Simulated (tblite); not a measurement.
**C₅H₁₆N₃P: frequency calculation**

- system: C₅H₁₆N₃P
- method: GFN2-xTB harmonic vibrations, gas phase (tblite 0.8.0)

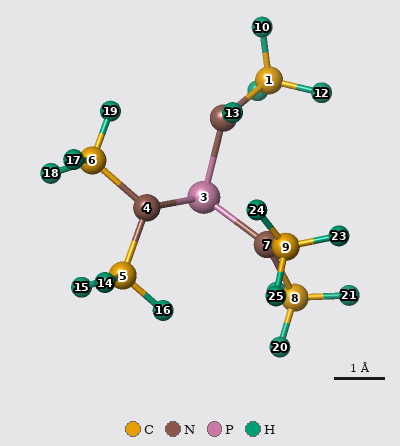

*The structure (ball-and-stick view, seen at a tilt; atoms are numbered from 1 in the order of the input).*

**The input**
```
{"job": {"kind": "ir", "xc": "GFN2-xTB", "basis": "xTB"}, "charge": 0, "multiplicity": 1}
C     -0.058335     2.912494     0.761980
N     -0.623568     1.584674     0.637187
P     -0.104894     0.591677    -0.643913
N     -1.213680    -0.689780    -0.246505
C     -0.994328    -1.915272    -0.990335
C     -2.623857    -0.355641    -0.203950
N      1.335796    -0.121110    -0.071625
C      2.465830    -0.249720    -0.957084
C      1.422414    -0.908216     1.133676
H     -0.729730     3.542713     1.350315
H      0.035777     3.339861    -0.235657
H      0.932107     2.923787     1.231797
H     -0.699068     1.104241     1.529544
H     -1.414439    -2.752913    -0.427080
H     -1.464138    -1.902153    -1.981935
H      0.073347    -2.082048    -1.117919
H     -3.138659    -1.084289     0.428496
H     -3.091835    -0.374169    -1.195928
H     -2.746818     0.636172     0.223572
H      2.627435    -1.288519    -1.275399
H      3.379610     0.096869    -0.462406
H      2.290786     0.363203    -1.840205
H      2.207315    -0.517919     1.791756
H      0.467949    -0.872054     1.656125
H      1.654047    -1.957743     0.914628
```

The first line tells a small driver script what to run in tblite; the rest is the geometry in Å.

Run on 1 CPU thread, shared host.

Launch command:
```bash
OMP_NUM_THREADS=1 python <driver script> task.json out
```

**What the program printed**
```
mode    cm-1     km/mol
  1      58.9      0.54
  2      67.6      1.05
  3      76.2      0.91
  4     110.2      3.96
  5     131.8      4.04
  6     149.9      1.08
  7     177.3      0.70
  8     194.9      1.20
  9     210.9      1.62
 10     219.8      0.45
 11     243.0      1.44
 12     253.7      5.87
 13     304.9      2.88
 14     322.6      3.55
 15     327.8      3.14
 16     354.7      2.13
 17     383.7      0.83
 18     446.5      7.59
 19     561.3    104.08
 20     647.0    149.96
 21     663.3     74.46
 22     773.2     94.08
 23     969.1    163.64
 24     984.2     75.38
 25    1040.6      2.73
 26    1043.4      0.99
 27    1048.0      2.31
 28    1086.0      0.76
 29    1096.6      1.54
 30    1106.3     20.28
 31    1119.5      1.49
 32    1123.8     49.30
 33    1140.0      4.73
 34    1187.1     27.69
 35    1217.8     32.96
 36    1240.4     20.29
 37    1260.7     28.96
 38    1299.7     31.12
 39    1405.2      0.55
 40    1406.4      0.44
 41    1416.8      1.28
 42    1418.0      0.50
 43    1420.1      0.35
 44    1469.5      0.36
 45    1475.1      3.31
 46    1476.5      5.90
 47    1483.9      2.31
 48    1485.1      7.70
 49    1496.4      5.71
 50    1500.6      1.22
 51    1504.4      0.77
 52    1505.9     10.17
 53    1513.7      0.97
 54    2873.0     74.70
 55    2889.4     74.18
 56    2891.4     61.92
 57    2895.4     46.94
 58    2903.9     62.70
 59    2923.0     39.33
 60    2931.2    126.50
 61    2953.3     29.23
 62    2959.4     96.78
 63    2965.7     55.04
 64    3010.7     20.69
 65    3014.0     18.69
 66    3016.4     27.99
 67    3027.6     19.24
 68    3039.6     14.27
 69    3318.1      1.52
```

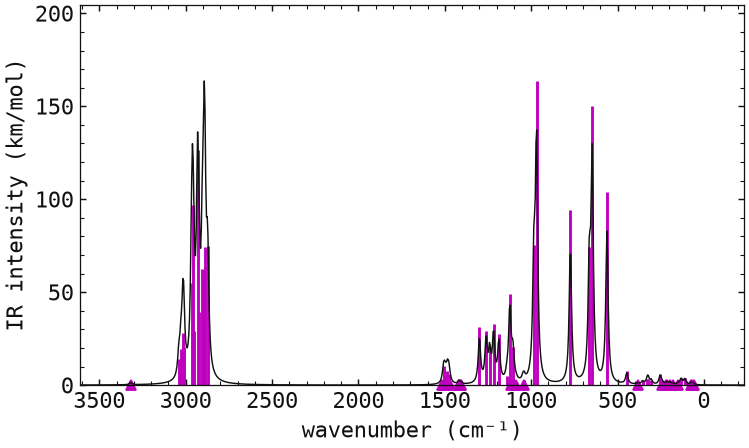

*Harmonic infrared spectrum, unscaled: sticks (degenerate modes added up, dark ones marked on the axis) with a Lorentzian envelope of 16 cm⁻¹ full width, scaled to the tallest stick.*

69 modes from 59 to 3318 cm⁻¹, none imaginary. The strongest line is at 969 cm⁻¹ (164 km/mol).

**Results in brief**

- outcome: converged
- total energy: −821.3198 eV
- zero-point energy: 134.7120 kcal/mol
- peak memory: 0.18 GiB
